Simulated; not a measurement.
**Molecular dynamics, with input and output: C2H9NO2Si (part 1 of 3)**

System: C2H9NO2Si.
Method: RKS B3LYP/STO-3G.

It belongs to a series of runs on one base structure; here: dynamics from the start.

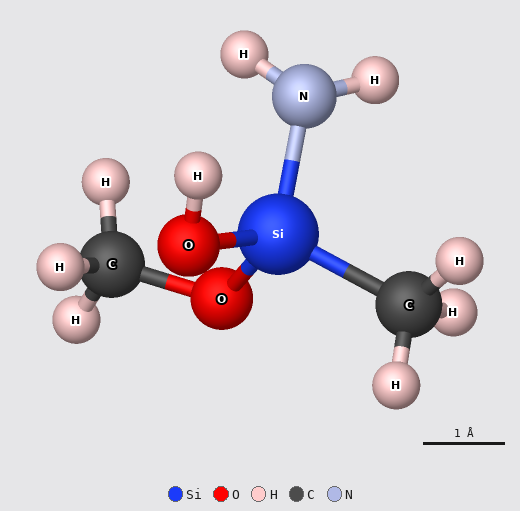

The starting structure (ball-and-stick view, seen at a tilt). Bond lengths as drawn: C–H 1.10 to 1.12 Å, C–O 1.46 Å, C–Si 1.87 Å, H–N 1.05 Å, H–O 1.02 Å, N–Si 1.76 Å and O–Si 1.71 Å.

**Input file**
```yaml
crystal:
  periodic: [false, false, false]
  atoms:
    - { symbol: Si, position_ang: [0.093055, -0.176914, 0.132966] }
    - { symbol: O, position_ang: [0.047022, -0.450785, 1.816841] }
    - { symbol: H, position_ang: [-0.211379, 0.460553, 2.199648] }
    - { symbol: C, position_ang: [1.80135, 0.132616, -0.574887] }
    - { symbol: H, position_ang: [2.528192, -0.588269, -0.180485] }
    - { symbol: H, position_ang: [1.798867, 0.035873, -1.668033] }
    - { symbol: H, position_ang: [2.159655, 1.139516, -0.326573] }
    - { symbol: "N", position_ang: [-0.892059, 1.255404, -0.160869] }
    - { symbol: H, position_ang: [-1.923268, 1.071462, -0.15508] }
    - { symbol: H, position_ang: [-0.697614, 1.711064, -1.083362] }
    - { symbol: O, position_ang: [-0.42014, -1.637998, -0.603249] }
    - { symbol: C, position_ang: [-1.663154, -2.144711, -0.023438] }
    - { symbol: H, position_ang: [-1.64097, -2.202744, 1.088144] }
    - { symbol: H, position_ang: [-2.557439, -1.542666, -0.309414] }
    - { symbol: H, position_ang: [-1.821618, -3.170502, -0.413011] }
basis:
  gaussian: { orbitals: STO-3G }
hamiltonian:
  xc: b3lyp
md:
  timestep: 1.0
  n_steps: 250
  ensemble: nvt_langevin
  temperature: 500.0
  initial_velocities: maxwell_boltzmann
  seed: 567452
  friction: 0.02
```

Hardware: 1 thread of Arm Neoverse V2, 24 GiB of memory available, shared host.

Run as:
```bash
dft run input.yaml --threads 1 --pin off --max-ram 2048MiB --backend cpu --events-out ev --progress --plain --runs-dir out
```

**What the program printed**
```
Engine: dft, aarch64-unknown-linux-gnu
Functional definition: B3LYP
  parameter a0 = 0.2
  parameter ax = 0.72
  parameter ac = 0.81
  exchange = (1 - a0 - ax)*slater_x + ax*b88_x + a0*exact_x
  correlation = (1 - ac)*vwn_rpa_c + ac*lyp_c
630 factors; integrals over basis functions are off by at most 9.7e-6 eV
mean field evaluation 1: about -15486.4921 eV, gradient 3.4e1 eV
mean field evaluation 2: about -15486.4638 eV, gradient 3.5e1 eV
mean field evaluation 4: about -15490.1736 eV, gradient 1.2e0 eV
mean field evaluation 8: about -15490.1123 eV, gradient 2.9e-2 eV
mean field -15490.11225712 eV, -569.2511258741 hartree, gradient 3.4e-5 eV, S^2 0.000000; 0 other end points of the search recorded, 0 dependent functions left out
the calculation of the forces begins
reference -15490.11248803 eV, -569.2511343599 hartree; 29, 29 occupied and 14, 14 virtual orbitals, 630 factors
md step     0: t =     0.00 fs  T =   466.7 K  F+E_penalty+E_count = -15490.11225712 eV  E_kin = 0.904820 eV  (22 SCF iters)
these checks for a lower state are left out or cut short: starts, cluster_reference, orbital_swaps, neighbouring_geometries, increment
630 factors; integrals over basis functions are off by at most 1.0e-5 eV
mean field evaluation 16: about -15490.0594 eV, gradient 1.8e-2 eV
mean field -15489.99592708 eV, -569.2468508240 hartree, gradient 2.3e-5 eV, S^2 0.000000; 0 other end points of the search recorded, 0 dependent functions left out
the calculation of the forces begins
reference -15489.99615733 eV, -569.2468592854 hartree; 29, 29 occupied and 14, 14 virtual orbitals, 630 factors
md step     1: t =     1.00 fs  T =   402.2 K  F+E_penalty+E_count = -15489.99592708 eV  E_kin = 0.779871 eV  (25 SCF iters)
[... from here on the SCF iterations and repeated set-up lines of each step are left out, up to the last step ...]
md step     2: t =     2.00 fs  T =   342.1 K  F+E_penalty+E_count = -15489.82366144 eV  E_kin = 0.663231 eV  (25 SCF iters)
md step     3: t =     3.00 fs  T =   343.5 K  F+E_penalty+E_count = -15489.79731655 eV  E_kin = 0.665947 eV  (25 SCF iters)
md step     4: t =     4.00 fs  T =   339.6 K  F+E_penalty+E_count = -15489.85205751 eV  E_kin = 0.658463 eV  (26 SCF iters)
md step     5: t =     5.00 fs  T =   281.6 K  F+E_penalty+E_count = -15489.83600563 eV  E_kin = 0.546048 eV  (26 SCF iters)
md step     6: t =     6.00 fs  T =   229.2 K  F+E_penalty+E_count = -15489.74963183 eV  E_kin = 0.444490 eV  (26 SCF iters)
md step     7: t =     7.00 fs  T =   187.9 K  F+E_penalty+E_count = -15489.70349811 eV  E_kin = 0.364403 eV  (27 SCF iters)
md step     8: t =     8.00 fs  T =   218.8 K  F+E_penalty+E_count = -15489.74843897 eV  E_kin = 0.424162 eV  (27 SCF iters)
md step     9: t =     9.00 fs  T =   233.2 K  F+E_penalty+E_count = -15489.82358572 eV  E_kin = 0.452230 eV  (27 SCF iters)
md step    10: t =    10.00 fs  T =   232.1 K  F+E_penalty+E_count = -15489.82512283 eV  E_kin = 0.450079 eV  (26 SCF iters)
md step    11: t =    11.00 fs  T =   244.3 K  F+E_penalty+E_count = -15489.77796024 eV  E_kin = 0.473658 eV  (25 SCF iters)
md step    12: t =    12.00 fs  T =   264.3 K  F+E_penalty+E_count = -15489.75682387 eV  E_kin = 0.512453 eV  (26 SCF iters)
md step    13: t =    13.00 fs  T =   226.7 K  F+E_penalty+E_count = -15489.74286703 eV  E_kin = 0.439614 eV  (27 SCF iters)
md step    14: t =    14.00 fs  T =   201.7 K  F+E_penalty+E_count = -15489.70119956 eV  E_kin = 0.391064 eV  (28 SCF iters)
md step    15: t =    15.00 fs  T =   209.9 K  F+E_penalty+E_count = -15489.67097856 eV  E_kin = 0.406943 eV  (28 SCF iters)
md step    16: t =    16.00 fs  T =   254.2 K  F+E_penalty+E_count = -15489.68019747 eV  E_kin = 0.492782 eV  (23 SCF iters)
md step    17: t =    17.00 fs  T =   263.7 K  F+E_penalty+E_count = -15489.68009702 eV  E_kin = 0.511229 eV  (26 SCF iters)
md step    18: t =    18.00 fs  T =   237.9 K  F+E_penalty+E_count = -15489.60865931 eV  E_kin = 0.461172 eV  (26 SCF iters)
md step    19: t =    19.00 fs  T =   197.3 K  F+E_penalty+E_count = -15489.54913637 eV  E_kin = 0.382641 eV  (27 SCF iters)
md step    20: t =    20.00 fs  T =   227.8 K  F+E_penalty+E_count = -15489.59193231 eV  E_kin = 0.441706 eV  (26 SCF iters)
md step    21: t =    21.00 fs  T =   247.8 K  F+E_penalty+E_count = -15489.63573469 eV  E_kin = 0.480388 eV  (26 SCF iters)
md step    22: t =    22.00 fs  T =   205.6 K  F+E_penalty+E_count = -15489.59597463 eV  E_kin = 0.398635 eV  (26 SCF iters)
md step    23: t =    23.00 fs  T =   206.9 K  F+E_penalty+E_count = -15489.53804795 eV  E_kin = 0.401190 eV  (26 SCF iters)
md step    24: t =    24.00 fs  T =   193.6 K  F+E_penalty+E_count = -15489.53330853 eV  E_kin = 0.375435 eV  (26 SCF iters)
md step    25: t =    25.00 fs  T =   221.4 K  F+E_penalty+E_count = -15489.63230074 eV  E_kin = 0.429237 eV  (25 SCF iters)
md step    26: t =    26.00 fs  T =   332.9 K  F+E_penalty+E_count = -15489.77011606 eV  E_kin = 0.645386 eV  (26 SCF iters)
md step    27: t =    27.00 fs  T =   370.5 K  F+E_penalty+E_count = -15489.77997863 eV  E_kin = 0.718294 eV  (25 SCF iters)
md step    28: t =    28.00 fs  T =   308.0 K  F+E_penalty+E_count = -15489.65274230 eV  E_kin = 0.597089 eV  (25 SCF iters)
md step    29: t =    29.00 fs  T =   270.6 K  F+E_penalty+E_count = -15489.59818729 eV  E_kin = 0.524577 eV  (25 SCF iters)
md step    30: t =    30.00 fs  T =   272.3 K  F+E_penalty+E_count = -15489.64274915 eV  E_kin = 0.528047 eV  (26 SCF iters)
md step    31: t =    31.00 fs  T =   262.9 K  F+E_penalty+E_count = -15489.63400507 eV  E_kin = 0.509827 eV  (25 SCF iters)
md step    32: t =    32.00 fs  T =   232.9 K  F+E_penalty+E_count = -15489.53845654 eV  E_kin = 0.451545 eV  (27 SCF iters)
md step    33: t =    33.00 fs  T =   226.7 K  F+E_penalty+E_count = -15489.45333606 eV  E_kin = 0.439519 eV  (27 SCF iters)
md step    34: t =    34.00 fs  T =   262.7 K  F+E_penalty+E_count = -15489.42984950 eV  E_kin = 0.509352 eV  (23 SCF iters)
md step    35: t =    35.00 fs  T =   265.1 K  F+E_penalty+E_count = -15489.45658746 eV  E_kin = 0.513959 eV  (27 SCF iters)
md step    36: t =    36.00 fs  T =   315.3 K  F+E_penalty+E_count = -15489.53319570 eV  E_kin = 0.611272 eV  (26 SCF iters)
md step    37: t =    37.00 fs  T =   335.5 K  F+E_penalty+E_count = -15489.60391212 eV  E_kin = 0.650558 eV  (27 SCF iters)
md step    38: t =    38.00 fs  T =   327.0 K  F+E_penalty+E_count = -15489.58582331 eV  E_kin = 0.634024 eV  (28 SCF iters)
md step    39: t =    39.00 fs  T =   324.0 K  F+E_penalty+E_count = -15489.53272016 eV  E_kin = 0.628143 eV  (26 SCF iters)
md step    40: t =    40.00 fs  T =   307.0 K  F+E_penalty+E_count = -15489.53461060 eV  E_kin = 0.595253 eV  (26 SCF iters)
md step    41: t =    41.00 fs  T =   357.9 K  F+E_penalty+E_count = -15489.55994920 eV  E_kin = 0.693958 eV  (27 SCF iters)
md step    42: t =    42.00 fs  T =   374.7 K  F+E_penalty+E_count = -15489.60197099 eV  E_kin = 0.726487 eV  (25 SCF iters)
md step    43: t =    43.00 fs  T =   404.1 K  F+E_penalty+E_count = -15489.66971784 eV  E_kin = 0.783580 eV  (25 SCF iters)
md step    44: t =    44.00 fs  T =   439.1 K  F+E_penalty+E_count = -15489.67752952 eV  E_kin = 0.851416 eV  (25 SCF iters)
md step    45: t =    45.00 fs  T =   392.9 K  F+E_penalty+E_count = -15489.59580550 eV  E_kin = 0.761813 eV  (25 SCF iters)
md step    46: t =    46.00 fs  T =   353.9 K  F+E_penalty+E_count = -15489.59498294 eV  E_kin = 0.686205 eV  (25 SCF iters)
md step    47: t =    47.00 fs  T =   406.0 K  F+E_penalty+E_count = -15489.72309873 eV  E_kin = 0.787127 eV  (25 SCF iters)
md step    48: t =    48.00 fs  T =   429.4 K  F+E_penalty+E_count = -15489.74591359 eV  E_kin = 0.832534 eV  (26 SCF iters)
md step    49: t =    49.00 fs  T =   378.3 K  F+E_penalty+E_count = -15489.62720755 eV  E_kin = 0.733424 eV  (25 SCF iters)
md step    50: t =    50.00 fs  T =   336.4 K  F+E_penalty+E_count = -15489.51081967 eV  E_kin = 0.652169 eV  (25 SCF iters)
md step    51: t =    51.00 fs  T =   331.4 K  F+E_penalty+E_count = -15489.50076541 eV  E_kin = 0.642606 eV  (25 SCF iters)
md step    52: t =    52.00 fs  T =   376.7 K  F+E_penalty+E_count = -15489.59092243 eV  E_kin = 0.730376 eV  (23 SCF iters)
md step    53: t =    53.00 fs  T =   364.5 K  F+E_penalty+E_count = -15489.62124520 eV  E_kin = 0.706687 eV  (25 SCF iters)
md step    54: t =    54.00 fs  T =   323.0 K  F+E_penalty+E_count = -15489.51681805 eV  E_kin = 0.626327 eV  (25 SCF iters)
md step    55: t =    55.00 fs  T =   283.3 K  F+E_penalty+E_count = -15489.47709835 eV  E_kin = 0.549281 eV  (25 SCF iters)
md step    56: t =    56.00 fs  T =   309.3 K  F+E_penalty+E_count = -15489.49685956 eV  E_kin = 0.599799 eV  (26 SCF iters)
md step    57: t =    57.00 fs  T =   290.4 K  F+E_penalty+E_count = -15489.50529194 eV  E_kin = 0.562986 eV  (26 SCF iters)
md step    58: t =    58.00 fs  T =   294.6 K  F+E_penalty+E_count = -15489.49329088 eV  E_kin = 0.571216 eV  (26 SCF iters)
md step    59: t =    59.00 fs  T =   276.9 K  F+E_penalty+E_count = -15489.49613661 eV  E_kin = 0.536830 eV  (25 SCF iters)
md step    60: t =    60.00 fs  T =   305.3 K  F+E_penalty+E_count = -15489.54140703 eV  E_kin = 0.592005 eV  (26 SCF iters)
md step    61: t =    61.00 fs  T =   307.8 K  F+E_penalty+E_count = -15489.60843168 eV  E_kin = 0.596806 eV  (26 SCF iters)
md step    62: t =    62.00 fs  T =   350.5 K  F+E_penalty+E_count = -15489.66240580 eV  E_kin = 0.679602 eV  (26 SCF iters)
md step    63: t =    63.00 fs  T =   340.6 K  F+E_penalty+E_count = -15489.66904848 eV  E_kin = 0.660338 eV  (25 SCF iters)
md step    64: t =    64.00 fs  T =   355.2 K  F+E_penalty+E_count = -15489.66823890 eV  E_kin = 0.688657 eV  (25 SCF iters)
md step    65: t =    65.00 fs  T =   362.5 K  F+E_penalty+E_count = -15489.67984707 eV  E_kin = 0.702762 eV  (25 SCF iters)
md step    66: t =    66.00 fs  T =   377.6 K  F+E_penalty+E_count = -15489.63300043 eV  E_kin = 0.732065 eV  (25 SCF iters)
md step    67: t =    67.00 fs  T =   315.8 K  F+E_penalty+E_count = -15489.55164713 eV  E_kin = 0.612382 eV  (25 SCF iters)
md step    68: t =    68.00 fs  T =   301.4 K  F+E_penalty+E_count = -15489.51322840 eV  E_kin = 0.584417 eV  (25 SCF iters)
md step    69: t =    69.00 fs  T =   293.2 K  F+E_penalty+E_count = -15489.50981606 eV  E_kin = 0.568452 eV  (26 SCF iters)
md step    70: t =    70.00 fs  T =   301.8 K  F+E_penalty+E_count = -15489.49782526 eV  E_kin = 0.585107 eV  (27 SCF iters)
md step    71: t =    71.00 fs  T =   276.0 K  F+E_penalty+E_count = -15489.43163508 eV  E_kin = 0.535217 eV  (23 SCF iters)
md step    72: t =    72.00 fs  T =   272.0 K  F+E_penalty+E_count = -15489.37684957 eV  E_kin = 0.527412 eV  (27 SCF iters)
md step    73: t =    73.00 fs  T =   281.4 K  F+E_penalty+E_count = -15489.39679310 eV  E_kin = 0.545668 eV  (26 SCF iters)
md step    74: t =    74.00 fs  T =   336.6 K  F+E_penalty+E_count = -15489.44877552 eV  E_kin = 0.652722 eV  (25 SCF iters)
md step    75: t =    75.00 fs  T =   354.6 K  F+E_penalty+E_count = -15489.47880822 eV  E_kin = 0.687445 eV  (27 SCF iters)
md step    76: t =    76.00 fs  T =   370.1 K  F+E_penalty+E_count = -15489.51555195 eV  E_kin = 0.717579 eV  (27 SCF iters)
md step    77: t =    77.00 fs  T =   419.0 K  F+E_penalty+E_count = -15489.56212566 eV  E_kin = 0.812357 eV  (26 SCF iters)
md step    78: t =    78.00 fs  T =   436.2 K  F+E_penalty+E_count = -15489.57305837 eV  E_kin = 0.845716 eV  (26 SCF iters)
md step    79: t =    79.00 fs  T =   430.5 K  F+E_penalty+E_count = -15489.53565699 eV  E_kin = 0.834768 eV  (26 SCF iters)
md step    80: t =    80.00 fs  T =   471.0 K  F+E_penalty+E_count = -15489.50335866 eV  E_kin = 0.913157 eV  (26 SCF iters)
md step    81: t =    81.00 fs  T =   454.5 K  F+E_penalty+E_count = -15489.41652261 eV  E_kin = 0.881311 eV  (27 SCF iters)
md step    82: t =    82.00 fs  T =   376.4 K  F+E_penalty+E_count = -15489.26341536 eV  E_kin = 0.729894 eV  (26 SCF iters)
md step    83: t =    83.00 fs  T =   371.6 K  F+E_penalty+E_count = -15489.22002572 eV  E_kin = 0.720544 eV  (26 SCF iters)
md step    84: t =    84.00 fs  T =   383.9 K  F+E_penalty+E_count = -15489.22967663 eV  E_kin = 0.744367 eV  (26 SCF iters)
md step    85: t =    85.00 fs  T =   370.7 K  F+E_penalty+E_count = -15489.23201896 eV  E_kin = 0.718805 eV  (26 SCF iters)
md step    86: t =    86.00 fs  T =   428.0 K  F+E_penalty+E_count = -15489.28501861 eV  E_kin = 0.829831 eV  (26 SCF iters)
md step    87: t =    87.00 fs  T =   460.4 K  F+E_penalty+E_count = -15489.38530022 eV  E_kin = 0.892734 eV  (26 SCF iters)
md step    88: t =    88.00 fs  T =   508.3 K  F+E_penalty+E_count = -15489.48840973 eV  E_kin = 0.985506 eV  (26 SCF iters)
md step    89: t =    89.00 fs  T =   547.8 K  F+E_penalty+E_count = -15489.54413847 eV  E_kin = 1.062108 eV  (24 SCF iters)
md step    90: t =    90.00 fs  T =   538.5 K  F+E_penalty+E_count = -15489.54649216 eV  E_kin = 1.044167 eV  (25 SCF iters)
md step    91: t =    91.00 fs  T =   541.2 K  F+E_penalty+E_count = -15489.52190376 eV  E_kin = 1.049391 eV  (26 SCF iters)
md step    92: t =    92.00 fs  T =   521.1 K  F+E_penalty+E_count = -15489.49042069 eV  E_kin = 1.010396 eV  (25 SCF iters)
md step    93: t =    93.00 fs  T =   520.2 K  F+E_penalty+E_count = -15489.49019690 eV  E_kin = 1.008685 eV  (25 SCF iters)
md step    94: t =    94.00 fs  T =   543.3 K  F+E_penalty+E_count = -15489.48240278 eV  E_kin = 1.053383 eV  (25 SCF iters)
md step    95: t =    95.00 fs  T =   481.8 K  F+E_penalty+E_count = -15489.43603528 eV  E_kin = 0.934068 eV  (25 SCF iters)
md step    96: t =    96.00 fs  T =   504.4 K  F+E_penalty+E_count = -15489.38452760 eV  E_kin = 0.977954 eV  (25 SCF iters)
md step    97: t =    97.00 fs  T =   503.6 K  F+E_penalty+E_count = -15489.38640891 eV  E_kin = 0.976473 eV  (25 SCF iters)
md step    98: t =    98.00 fs  T =   548.4 K  F+E_penalty+E_count = -15489.44071970 eV  E_kin = 1.063381 eV  (25 SCF iters)
md step    99: t =    99.00 fs  T =   550.5 K  F+E_penalty+E_count = -15489.43206735 eV  E_kin = 1.067301 eV  (25 SCF iters)
md step   100: t =   100.00 fs  T =   484.9 K  F+E_penalty+E_count = -15489.32960016 eV  E_kin = 0.940208 eV  (25 SCF iters)
md step   101: t =   101.00 fs  T =   437.5 K  F+E_penalty+E_count = -15489.21498181 eV  E_kin = 0.848184 eV  (25 SCF iters)
md step   102: t =   102.00 fs  T =   440.7 K  F+E_penalty+E_count = -15489.16329130 eV  E_kin = 0.854423 eV  (25 SCF iters)
md step   103: t =   103.00 fs  T =   417.7 K  F+E_penalty+E_count = -15489.14306173 eV  E_kin = 0.809875 eV  (25 SCF iters)
md step   104: t =   104.00 fs  T =   435.5 K  F+E_penalty+E_count = -15489.16017259 eV  E_kin = 0.844479 eV  (25 SCF iters)
md step   105: t =   105.00 fs  T =   485.3 K  F+E_penalty+E_count = -15489.23971451 eV  E_kin = 0.940882 eV  (25 SCF iters)
md step   106: t =   106.00 fs  T =   552.0 K  F+E_penalty+E_count = -15489.31217067 eV  E_kin = 1.070195 eV  (26 SCF iters)
md step   107: t =   107.00 fs  T =   553.6 K  F+E_penalty+E_count = -15489.34295451 eV  E_kin = 1.073308 eV  (27 SCF iters)
md step   108: t =   108.00 fs  T =   592.0 K  F+E_penalty+E_count = -15489.33427572 eV  E_kin = 1.147804 eV  (24 SCF iters)
md step   109: t =   109.00 fs  T =   622.4 K  F+E_penalty+E_count = -15489.28033472 eV  E_kin = 1.206858 eV  (28 SCF iters)
md step   110: t =   110.00 fs  T =   593.8 K  F+E_penalty+E_count = -15489.18712739 eV  E_kin = 1.151234 eV  (27 SCF iters)
```

The B3LYP/STO-3G dynamics run behind this (15 atoms in its input) needed 12 min (wall time) on one thread of Arm Neoverse V2. The machine was shared, and the program was a development build.
